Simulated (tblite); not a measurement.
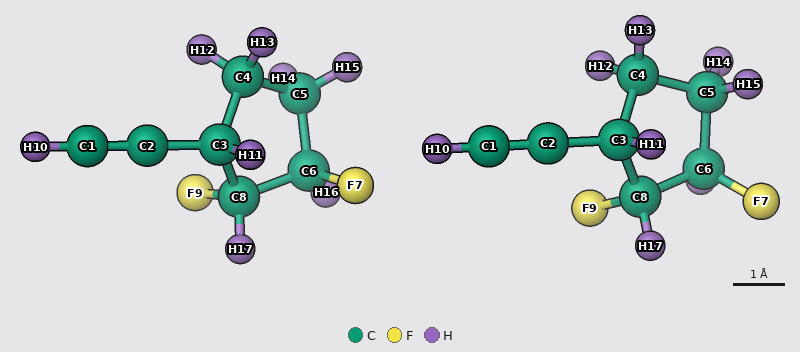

Two geometries of C7H8F2, drawn at one scale. One is the start of a relaxation, the other its converged end. The picture is a ball-and-stick view, seen at a tilt.

These are results of GFN2-xTB geometry optimisation, gas phase in tblite, not measurements. 

> Which one is relaxed?

The right one is the relaxed one. Over 87 geometry steps the energy falls by 13.4 kJ/mol. The atom that moves furthest after the best rigid fit is H14 (0.83 Å). Largest moves by element: H 0.83 Å, F 0.73 Å, C 0.26 Å. Some distances before and after: C4–H13 1.112 → 1.088 Å, C6–F7 1.358 → 1.378 Å, C1–C2 1.213 → 1.196 Å, C5–C6 1.522 → 1.535 Å. Among the angles between lasting bonds that change: C4–C5–H14 108.5° → 112.5°, C8–C6–H16 113.7° → 110.1°, C3–C4–H12 112.6° → 109.1°. Among other motions, torsion angles change about C5–C6 by about 45°, C4–C5 by about 40°, C6–C8 by about 30°.

Cost: the GFN2-xTB geometry optimisation behind this (17 atoms in its input) needed 0.88 s of wall time on one thread of Arm Neoverse N1, with a peak memory of 0.18 GiB. The host was shared with other jobs, which can slow a run.
